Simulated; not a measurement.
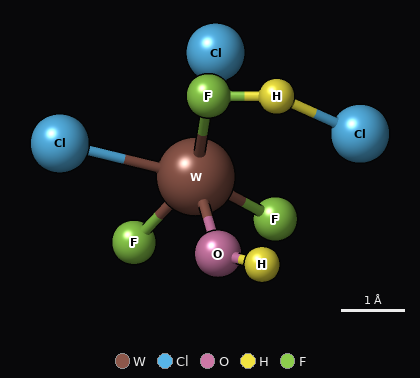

Fig. 1: The starting structure (ball-and-stick view, seen at a tilt). Sticks mark near contacts. Bond lengths as drawn: Cl–H 1.57 Å, Cl–W 2.28 to 2.31 Å, F–H 1.09 Å, F–W 1.83 to 2.13 Å, H–O 0.95 Å and O–W 1.80 Å.

## WH$_{2}$Cl$_{3}$OF$_{3}$: molecular dynamics (part 1 of 5)

System: WH$_{2}$Cl$_{3}$OF$_{3}$.
Method: RHF/def2-SVP.

It belongs to a series of runs on one base structure; here: dynamics from the highest image of the converged band.

Input
```yaml
crystal:
  periodic: [false, false, false]
  atoms:
    - { symbol: W, position_ang: [0.102203, 0.191968, -0.202057] }
    - { symbol: Cl, position_ang: [0.455256, -0.598634, 2.608382] }
    - { symbol: Cl, position_ang: [2.36121, -0.078093, -0.227436] }
    - { symbol: Cl, position_ang: [0.206968, 2.224694, -1.295371] }
    - { symbol: O, position_ang: [-1.497101, 0.374511, 0.596605] }
    - { symbol: H, position_ang: [-1.85323, 0.257039, 1.474513] }
    - { symbol: F, position_ang: [0.01867, -1.647235, -0.158743] }
    - { symbol: F, position_ang: [-0.483037, -0.236142, -1.884307] }
    - { symbol: F, position_ang: [0.63413, 1.594091, 1.31296] }
    - { symbol: H, position_ang: [0.682229, 0.888401, 2.143055] }
basis:
  gaussian: { orbitals: def2-SVP }
hamiltonian:
  xc: hf
md:
  timestep: 0.5
  n_steps: 200
  ensemble: nve
  temperature: 300.0
  initial_velocities: maxwell_boltzmann
  seed: 5876
```

Machine: 4 threads of Arm Neoverse V1, 24 GiB of memory available, shared host.

Launched with:
```bash
dft run input.yaml --threads 4 --pin off --max-ram 5120MiB --backend cpu --events-out ev --progress --plain --runs-dir out
```

Log
```
Engine: dft, aarch64-unknown-linux-gnu
Functional definition: HF
  exchange = exact_x
  correlation = 0
1541 factors; integrals over basis functions are off by at most 3.1e-4 eV
mean field evaluation 1: about -49474.2709 eV, gradient 7.6e1 eV
mean field evaluation 2: about -49474.5725 eV, gradient 7.6e1 eV
mean field evaluation 4: about -49486.3665 eV, gradient 7.1e0 eV
mean field evaluation 8: about -49486.5287 eV, gradient 9.3e-1 eV
mean field -49486.53463923 eV, -1818.5966048139 hartree, gradient 1.6e-5 eV, S^2 0.000000; 0 other end points of the search recorded, 0 dependent functions left out
the calculation of the forces begins
reference -49486.53463923 eV, -1818.5966048139 hartree; 51, 51 occupied and 101, 101 virtual orbitals, 1541 factors
md step     0: t =     0.00 fs  T =   300.0 K  F+E_penalty+E_count = -49486.53463923 eV  E_kin = 0.310224 eV  conserved = -49486.22441524 eV  (44 SCF iters)
these checks for a lower state are left out or cut short: starts, cluster_reference, orbital_swaps, neighbouring_geometries, increment
1541 factors; integrals over basis functions are off by at most 3.3e-4 eV
mean field evaluation 16: about -49486.0113 eV, gradient 4.2e0 eV
mean field -49486.52925727 eV, -1818.5964070304 hartree, gradient 2.5e-5 eV, S^2 0.000000; 0 other end points of the search recorded, 0 dependent functions left out
the calculation of the forces begins
reference -49486.52925727 eV, -1818.5964070304 hartree; 51, 51 occupied and 101, 101 virtual orbitals, 1541 factors
md step     1: t =     0.50 fs  T =   295.0 K  F+E_penalty+E_count = -49486.52925727 eV  E_kin = 0.305019 eV  conserved = -49486.22423853 eV  (44 SCF iters)
[... from here on the SCF iterations and repeated set-up lines of each step are left out, up to the last step ...]
md step     2: t =     1.00 fs  T =   281.1 K  F+E_penalty+E_count = -49486.51457508 eV  E_kin = 0.290700 eV  conserved = -49486.22387481 eV  (45 SCF iters)
md step     3: t =     1.50 fs  T =   263.7 K  F+E_penalty+E_count = -49486.49619946 eV  E_kin = 0.272688 eV  conserved = -49486.22351173 eV  (46 SCF iters)
md step     4: t =     2.00 fs  T =   248.1 K  F+E_penalty+E_count = -49486.47982960 eV  E_kin = 0.256542 eV  conserved = -49486.22328771 eV  (46 SCF iters)
md step     5: t =     2.50 fs  T =   237.6 K  F+E_penalty+E_count = -49486.46900997 eV  E_kin = 0.245741 eV  conserved = -49486.22326905 eV  (46 SCF iters)
md step     6: t =     3.00 fs  T =   232.6 K  F+E_penalty+E_count = -49486.46402062 eV  E_kin = 0.240568 eV  conserved = -49486.22345305 eV  (46 SCF iters)
md step     7: t =     3.50 fs  T =   230.3 K  F+E_penalty+E_count = -49486.46192974 eV  E_kin = 0.238163 eV  conserved = -49486.22376714 eV  (46 SCF iters)
md step     8: t =     4.00 fs  T =   226.0 K  F+E_penalty+E_count = -49486.45780911 eV  E_kin = 0.233741 eV  conserved = -49486.22406860 eV  (46 SCF iters)
md step     9: t =     4.50 fs  T =   215.5 K  F+E_penalty+E_count = -49486.44705130 eV  E_kin = 0.222880 eV  conserved = -49486.22417095 eV  (46 SCF iters)
md step    10: t =     5.00 fs  T =   197.6 K  F+E_penalty+E_count = -49486.42824171 eV  E_kin = 0.204300 eV  conserved = -49486.22394193 eV  (45 SCF iters)
md step    11: t =     5.50 fs  T =   175.6 K  F+E_penalty+E_count = -49486.40505294 eV  E_kin = 0.181610 eV  conserved = -49486.22344267 eV  (46 SCF iters)
md step    12: t =     6.00 fs  T =   156.8 K  F+E_penalty+E_count = -49486.38514288 eV  E_kin = 0.162171 eV  conserved = -49486.22297162 eV  (46 SCF iters)
md step    13: t =     6.50 fs  T =   147.7 K  F+E_penalty+E_count = -49486.37561620 eV  E_kin = 0.152748 eV  conserved = -49486.22286793 eV  (46 SCF iters)
md step    14: t =     7.00 fs  T =   149.7 K  F+E_penalty+E_count = -49486.37805059 eV  E_kin = 0.154852 eV  conserved = -49486.22319859 eV  (46 SCF iters)
md step    15: t =     7.50 fs  T =   158.4 K  F+E_penalty+E_count = -49486.38751770 eV  E_kin = 0.163824 eV  conserved = -49486.22369414 eV  (46 SCF iters)
md step    16: t =     8.00 fs  T =   166.8 K  F+E_penalty+E_count = -49486.39650301 eV  E_kin = 0.172488 eV  conserved = -49486.22401466 eV  (46 SCF iters)
md step    17: t =     8.50 fs  T =   170.2 K  F+E_penalty+E_count = -49486.39999512 eV  E_kin = 0.175976 eV  conserved = -49486.22401887 eV  (46 SCF iters)
md step    18: t =     9.00 fs  T =   168.3 K  F+E_penalty+E_count = -49486.39778986 eV  E_kin = 0.173996 eV  conserved = -49486.22379421 eV  (46 SCF iters)
md step    19: t =     9.50 fs  T =   164.2 K  F+E_penalty+E_count = -49486.39335514 eV  E_kin = 0.169829 eV  conserved = -49486.22352642 eV  (72 SCF iters)
md step    20: t =    10.00 fs  T =   162.1 K  F+E_penalty+E_count = -49486.39104500 eV  E_kin = 0.167666 eV  conserved = -49486.22337921 eV  (46 SCF iters)
md step    21: t =    10.50 fs  T =   164.5 K  F+E_penalty+E_count = -49486.39352198 eV  E_kin = 0.170082 eV  conserved = -49486.22344018 eV  (46 SCF iters)
md step    22: t =    11.00 fs  T =   170.8 K  F+E_penalty+E_count = -49486.40032330 eV  E_kin = 0.176614 eV  conserved = -49486.22370908 eV  (46 SCF iters)
md step    23: t =    11.50 fs  T =   177.7 K  F+E_penalty+E_count = -49486.40783869 eV  E_kin = 0.183743 eV  conserved = -49486.22409524 eV  (46 SCF iters)
md step    24: t =    12.00 fs  T =   180.2 K  F+E_penalty+E_count = -49486.41074772 eV  E_kin = 0.186326 eV  conserved = -49486.22442172 eV  (46 SCF iters)
md step    25: t =    12.50 fs  T =   174.4 K  F+E_penalty+E_count = -49486.40478614 eV  E_kin = 0.180321 eV  conserved = -49486.22446489 eV  (46 SCF iters)
md step    26: t =    13.00 fs  T =   160.6 K  F+E_penalty+E_count = -49486.39012497 eV  E_kin = 0.166056 eV  conserved = -49486.22406866 eV  (46 SCF iters)
md step    27: t =    13.50 fs  T =   145.3 K  F+E_penalty+E_count = -49486.37357101 eV  E_kin = 0.150264 eV  conserved = -49486.22330670 eV  (47 SCF iters)
md step    28: t =    14.00 fs  T =   139.8 K  F+E_penalty+E_count = -49486.36715072 eV  E_kin = 0.144576 eV  conserved = -49486.22257439 eV  (46 SCF iters)
md step    29: t =    14.50 fs  T =   154.4 K  F+E_penalty+E_count = -49486.38205181 eV  E_kin = 0.159665 eV  conserved = -49486.22238672 eV  (47 SCF iters)
md step    30: t =    15.00 fs  T =   191.6 K  F+E_penalty+E_count = -49486.42103504 eV  E_kin = 0.198081 eV  conserved = -49486.22295426 eV  (47 SCF iters)
md step    31: t =    15.50 fs  T =   243.2 K  F+E_penalty+E_count = -49486.47541294 eV  E_kin = 0.251450 eV  conserved = -49486.22396297 eV  (46 SCF iters)
md step    32: t =    16.00 fs  T =   294.8 K  F+E_penalty+E_count = -49486.52967807 eV  E_kin = 0.304840 eV  conserved = -49486.22483785 eV  (46 SCF iters)
md step    33: t =    16.50 fs  T =   333.5 K  F+E_penalty+E_count = -49486.57005261 eV  E_kin = 0.344861 eV  conserved = -49486.22519116 eV  (46 SCF iters)
md step    34: t =    17.00 fs  T =   353.5 K  F+E_penalty+E_count = -49486.59054009 eV  E_kin = 0.365542 eV  conserved = -49486.22499786 eV  (46 SCF iters)
md step    35: t =    17.50 fs  T =   357.0 K  F+E_penalty+E_count = -49486.59364046 eV  E_kin = 0.369171 eV  conserved = -49486.22446962 eV  (46 SCF iters)
md step    36: t =    18.00 fs  T =   351.4 K  F+E_penalty+E_count = -49486.58733134 eV  E_kin = 0.363416 eV  conserved = -49486.22391568 eV  (46 SCF iters)
md step    37: t =    18.50 fs  T =   345.6 K  F+E_penalty+E_count = -49486.58082717 eV  E_kin = 0.357388 eV  conserved = -49486.22343908 eV  (46 SCF iters)
md step    38: t =    19.00 fs  T =   346.6 K  F+E_penalty+E_count = -49486.58165261 eV  E_kin = 0.358456 eV  conserved = -49486.22319658 eV  (46 SCF iters)
md step    39: t =    19.50 fs  T =   358.2 K  F+E_penalty+E_count = -49486.59365263 eV  E_kin = 0.370443 eV  conserved = -49486.22320991 eV  (47 SCF iters)
md step    40: t =    20.00 fs  T =   380.3 K  F+E_penalty+E_count = -49486.61669063 eV  E_kin = 0.393276 eV  conserved = -49486.22341433 eV  (47 SCF iters)
md step    41: t =    20.50 fs  T =   410.1 K  F+E_penalty+E_count = -49486.64772487 eV  E_kin = 0.424060 eV  conserved = -49486.22366535 eV  (47 SCF iters)
md step    42: t =    21.00 fs  T =   444.2 K  F+E_penalty+E_count = -49486.68311776 eV  E_kin = 0.459330 eV  conserved = -49486.22378789 eV  (46 SCF iters)
md step    43: t =    21.50 fs  T =   481.2 K  F+E_penalty+E_count = -49486.72128282 eV  E_kin = 0.497579 eV  conserved = -49486.22370402 eV  (46 SCF iters)
md step    44: t =    22.00 fs  T =   522.3 K  F+E_penalty+E_count = -49486.76370231 eV  E_kin = 0.540129 eV  conserved = -49486.22357297 eV  (46 SCF iters)
md step    45: t =    22.50 fs  T =   569.3 K  F+E_penalty+E_count = -49486.81240923 eV  E_kin = 0.588667 eV  conserved = -49486.22374231 eV  (44 SCF iters)
md step    46: t =    23.00 fs  T =   619.4 K  F+E_penalty+E_count = -49486.86492158 eV  E_kin = 0.640514 eV  conserved = -49486.22440735 eV  (44 SCF iters)
md step    47: t =    23.50 fs  T =   663.7 K  F+E_penalty+E_count = -49486.91160653 eV  E_kin = 0.686316 eV  conserved = -49486.22529036 eV  (45 SCF iters)
md step    48: t =    24.00 fs  T =   690.6 K  F+E_penalty+E_count = -49486.93992436 eV  E_kin = 0.714168 eV  conserved = -49486.22575586 eV  (45 SCF iters)
md step    49: t =    24.50 fs  T =   694.6 K  F+E_penalty+E_count = -49486.94364658 eV  E_kin = 0.718305 eV  conserved = -49486.22534192 eV  (45 SCF iters)
md step    50: t =    25.00 fs  T =   682.2 K  F+E_penalty+E_count = -49486.92957389 eV  E_kin = 0.705411 eV  conserved = -49486.22416305 eV  (44 SCF iters)
md step    51: t =    25.50 fs  T =   670.0 K  F+E_penalty+E_count = -49486.91572007 eV  E_kin = 0.692824 eV  conserved = -49486.22289641 eV  (73 SCF iters)
md step    52: t =    26.00 fs  T =   675.9 K  F+E_penalty+E_count = -49486.92125812 eV  E_kin = 0.698936 eV  conserved = -49486.22232189 eV  (46 SCF iters)
md step    53: t =    26.50 fs  T =   708.1 K  F+E_penalty+E_count = -49486.95501874 eV  E_kin = 0.732269 eV  conserved = -49486.22274930 eV  (46 SCF iters)
md step    54: t =    27.00 fs  T =   761.0 K  F+E_penalty+E_count = -49487.01076954 eV  E_kin = 0.786919 eV  conserved = -49486.22385102 eV  (46 SCF iters)
md step    55: t =    27.50 fs  T =   818.9 K  F+E_penalty+E_count = -49487.07177630 eV  E_kin = 0.846760 eV  conserved = -49486.22501635 eV  (46 SCF iters)
md step    56: t =    28.00 fs  T =   864.6 K  F+E_penalty+E_count = -49487.11986185 eV  E_kin = 0.894031 eV  conserved = -49486.22583099 eV  (45 SCF iters)
md step    57: t =    28.50 fs  T =   886.3 K  F+E_penalty+E_count = -49487.14248178 eV  E_kin = 0.916465 eV  conserved = -49486.22601677 eV  (44 SCF iters)
md step    58: t =    29.00 fs  T =   880.7 K  F+E_penalty+E_count = -49487.13635332 eV  E_kin = 0.910751 eV  conserved = -49486.22560248 eV  (44 SCF iters)
md step    59: t =    29.50 fs  T =   854.0 K  F+E_penalty+E_count = -49487.10776600 eV  E_kin = 0.883071 eV  conserved = -49486.22469466 eV  (44 SCF iters)
md step    60: t =    30.00 fs  T =   819.3 K  F+E_penalty+E_count = -49487.07080955 eV  E_kin = 0.847206 eV  conserved = -49486.22360327 eV  (44 SCF iters)
md step    61: t =    30.50 fs  T =   792.6 K  F+E_penalty+E_count = -49487.04237997 eV  E_kin = 0.819567 eV  conserved = -49486.22281252 eV  (44 SCF iters)
md step    62: t =    31.00 fs  T =   785.3 K  F+E_penalty+E_count = -49487.03472543 eV  E_kin = 0.812030 eV  conserved = -49486.22269566 eV  (45 SCF iters)
md step    63: t =    31.50 fs  T =   799.4 K  F+E_penalty+E_count = -49487.04986989 eV  E_kin = 0.826671 eV  conserved = -49486.22319868 eV  (45 SCF iters)
md step    64: t =    32.00 fs  T =   828.2 K  F+E_penalty+E_count = -49487.08031556 eV  E_kin = 0.856392 eV  conserved = -49486.22392324 eV  (44 SCF iters)
md step    65: t =    32.50 fs  T =   861.0 K  F+E_penalty+E_count = -49487.11486056 eV  E_kin = 0.890348 eV  conserved = -49486.22451281 eV  (44 SCF iters)
md step    66: t =    33.00 fs  T =   888.9 K  F+E_penalty+E_count = -49487.14408226 eV  E_kin = 0.919206 eV  conserved = -49486.22487613 eV  (44 SCF iters)
md step    67: t =    33.50 fs  T =   906.1 K  F+E_penalty+E_count = -49487.16207578 eV  E_kin = 0.936977 eV  conserved = -49486.22509863 eV  (44 SCF iters)
md step    68: t =    34.00 fs  T =   909.3 K  F+E_penalty+E_count = -49487.16550047 eV  E_kin = 0.940266 eV  conserved = -49486.22523415 eV  (44 SCF iters)
md step    69: t =    34.50 fs  T =   897.0 K  F+E_penalty+E_count = -49487.15281840 eV  E_kin = 0.927608 eV  conserved = -49486.22521020 eV  (44 SCF iters)
md step    70: t =    35.00 fs  T =   870.7 K  F+E_penalty+E_count = -49487.12525366 eV  E_kin = 0.900371 eV  conserved = -49486.22488285 eV  (44 SCF iters)
md step    71: t =    35.50 fs  T =   835.9 K  F+E_penalty+E_count = -49487.08861729 eV  E_kin = 0.864387 eV  conserved = -49486.22423009 eV  (44 SCF iters)
md step    72: t =    36.00 fs  T =   802.4 K  F+E_penalty+E_count = -49487.05326703 eV  E_kin = 0.829753 eV  conserved = -49486.22351449 eV  (43 SCF iters)
md step    73: t =    36.50 fs  T =   780.3 K  F+E_penalty+E_count = -49487.03007334 eV  E_kin = 0.806899 eV  conserved = -49486.22317394 eV  (43 SCF iters)
md step    74: t =    37.00 fs  T =   774.3 K  F+E_penalty+E_count = -49487.02416070 eV  E_kin = 0.800739 eV  conserved = -49486.22342213 eV  (43 SCF iters)
md step    75: t =    37.50 fs  T =   781.3 K  F+E_penalty+E_count = -49487.03197346 eV  E_kin = 0.807969 eV  conserved = -49486.22400430 eV  (43 SCF iters)
md step    76: t =    38.00 fs  T =   793.3 K  F+E_penalty+E_count = -49487.04480172 eV  E_kin = 0.820345 eV  conserved = -49486.22445638 eV  (43 SCF iters)
md step    77: t =    38.50 fs  T =   802.8 K  F+E_penalty+E_count = -49487.05489355 eV  E_kin = 0.830181 eV  conserved = -49486.22471284 eV  (43 SCF iters)
md step    78: t =    39.00 fs  T =   805.1 K  F+E_penalty+E_count = -49487.05740800 eV  E_kin = 0.832532 eV  conserved = -49486.22487569 eV  (46 SCF iters)
md step    79: t =    39.50 fs  T =   796.9 K  F+E_penalty+E_count = -49487.04905009 eV  E_kin = 0.824066 eV  conserved = -49486.22498403 eV  (46 SCF iters)
md step    80: t =    40.00 fs  T =   776.4 K  F+E_penalty+E_count = -49487.02773618 eV  E_kin = 0.802860 eV  conserved = -49486.22487572 eV  (46 SCF iters)
md step    81: t =    40.50 fs  T =   745.1 K  F+E_penalty+E_count = -49486.99495942 eV  E_kin = 0.770533 eV  conserved = -49486.22442682 eV  (47 SCF iters)
md step    82: t =    41.00 fs  T =   709.6 K  F+E_penalty+E_count = -49486.95756276 eV  E_kin = 0.733834 eV  conserved = -49486.22372880 eV  (46 SCF iters)
md step    83: t =    41.50 fs  T =   680.2 K  F+E_penalty+E_count = -49486.92636808 eV  E_kin = 0.703346 eV  conserved = -49486.22302167 eV  (46 SCF iters)
md step    84: t =    42.00 fs  T =   667.2 K  F+E_penalty+E_count = -49486.91247168 eV  E_kin = 0.689926 eV  conserved = -49486.22254611 eV  (73 SCF iters)
md step    85: t =    42.50 fs  T =   677.8 K  F+E_penalty+E_count = -49486.92336658 eV  E_kin = 0.700904 eV  conserved = -49486.22246303 eV  (47 SCF iters)
md step    86: t =    43.00 fs  T =   713.1 K  F+E_penalty+E_count = -49486.96028726 eV  E_kin = 0.737444 eV  conserved = -49486.22284300 eV  (47 SCF iters)
md step    87: t =    43.50 fs  T =   767.4 K  F+E_penalty+E_count = -49487.01717217 eV  E_kin = 0.793532 eV  conserved = -49486.22363982 eV  (47 SCF iters)
md step    88: t =    44.00 fs  T =   828.5 K  F+E_penalty+E_count = -49487.08142928 eV  E_kin = 0.856778 eV  conserved = -49486.22465141 eV  (46 SCF iters)
md step    89: t =    44.50 fs  T =   881.3 K  F+E_penalty+E_count = -49487.13695868 eV  E_kin = 0.911336 eV  conserved = -49486.22562280 eV  (46 SCF iters)
md step    90: t =    45.00 fs  T =   912.0 K  F+E_penalty+E_count = -49487.16918445 eV  E_kin = 0.943098 eV  conserved = -49486.22608685 eV  (46 SCF iters)
md step    91: t =    45.50 fs  T =   915.0 K  F+E_penalty+E_count = -49487.17191734 eV  E_kin = 0.946202 eV  conserved = -49486.22571517 eV  (46 SCF iters)
md step    92: t =    46.00 fs  T =   897.3 K  F+E_penalty+E_count = -49487.15232021 eV  E_kin = 0.927847 eV  conserved = -49486.22447339 eV  (46 SCF iters)
md step    93: t =    46.50 fs  T =   877.2 K  F+E_penalty+E_count = -49487.13008178 eV  E_kin = 0.907075 eV  conserved = -49486.22300662 eV  (46 SCF iters)
md step    94: t =    47.00 fs  T =   875.8 K  F+E_penalty+E_count = -49487.12785534 eV  E_kin = 0.905661 eV  conserved = -49486.22219424 eV  (46 SCF iters)
md step    95: t =    47.50 fs  T =   904.7 K  F+E_penalty+E_count = -49487.15809261 eV  E_kin = 0.935546 eV  conserved = -49486.22254673 eV  (46 SCF iters)
md step    96: t =    48.00 fs  T =   959.1 K  F+E_penalty+E_count = -49487.21554164 eV  E_kin = 0.991757 eV  conserved = -49486.22378505 eV  (46 SCF iters)
md step    97: t =    48.50 fs  T =  1021.4 K  F+E_penalty+E_count = -49487.28131215 eV  E_kin = 1.056209 eV  conserved = -49486.22510345 eV  (47 SCF iters)
md step    98: t =    49.00 fs  T =  1072.3 K  F+E_penalty+E_count = -49487.33472086 eV  E_kin = 1.108891 eV  conserved = -49486.22582975 eV  (47 SCF iters)
md step    99: t =    49.50 fs  T =  1100.4 K  F+E_penalty+E_count = -49487.36366406 eV  E_kin = 1.137888 eV  conserved = -49486.22577630 eV  (46 SCF iters)
md step   100: t =    50.00 fs  T =  1105.0 K  F+E_penalty+E_count = -49487.36782391 eV  E_kin = 1.142640 eV  conserved = -49486.22518419 eV  (46 SCF iters)
md step   101: t =    50.50 fs  T =  1093.7 K  F+E_penalty+E_count = -49487.35538661 eV  E_kin = 1.130951 eV  conserved = -49486.22443586 eV  (47 SCF iters)
md step   102: t =    51.00 fs  T =  1076.8 K  F+E_penalty+E_count = -49487.33732772 eV  E_kin = 1.113489 eV  conserved = -49486.22383892 eV  (47 SCF iters)
md step   103: t =    51.50 fs  T =  1062.8 K  F+E_penalty+E_count = -49487.32260641 eV  E_kin = 1.099061 eV  conserved = -49486.22354492 eV  (47 SCF iters)
md step   104: t =    52.00 fs  T =  1056.2 K  F+E_penalty+E_count = -49487.31570384 eV  E_kin = 1.092156 eV  conserved = -49486.22354767 eV  (46 SCF iters)
md step   105: t =    52.50 fs  T =  1056.9 K  F+E_penalty+E_count = -49487.31664863 eV  E_kin = 1.092934 eV  conserved = -49486.22371430 eV  (47 SCF iters)
md step   106: t =    53.00 fs  T =  1063.0 K  F+E_penalty+E_count = -49487.32304345 eV  E_kin = 1.099192 eV  conserved = -49486.22385105 eV  (46 SCF iters)
md step   107: t =    53.50 fs  T =  1072.6 K  F+E_penalty+E_count = -49487.33297183 eV  E_kin = 1.109141 eV  conserved = -49486.22383118 eV  (46 SCF iters)
md step   108: t =    54.00 fs  T =  1086.0 K  F+E_penalty+E_count = -49487.34677801 eV  E_kin = 1.123034 eV  conserved = -49486.22374366 eV  (47 SCF iters)
md step   109: t =    54.50 fs  T =  1104.1 K  F+E_penalty+E_count = -49487.36562401 eV  E_kin = 1.141734 eV  conserved = -49486.22388984 eV  (46 SCF iters)
md step   110: t =    55.00 fs  T =  1124.3 K  F+E_penalty+E_count = -49487.38711461 eV  E_kin = 1.162618 eV  conserved = -49486.22449706 eV  (46 SCF iters)
md step   111: t =    55.50 fs  T =  1138.1 K  F+E_penalty+E_count = -49487.40222498 eV  E_kin = 1.176851 eV  conserved = -49486.22537351 eV  (46 SCF iters)
md step   112: t =    56.00 fs  T =  1133.8 K  F+E_penalty+E_count = -49487.39835514 eV  E_kin = 1.172424 eV  conserved = -49486.22593125 eV  (47 SCF iters)
```

Run time: the run behind this (10 atoms in its input) needed 9 min of wall time on 4 threads of Arm Neoverse V1. The machine was shared, so the time is rough. The program was a development build.
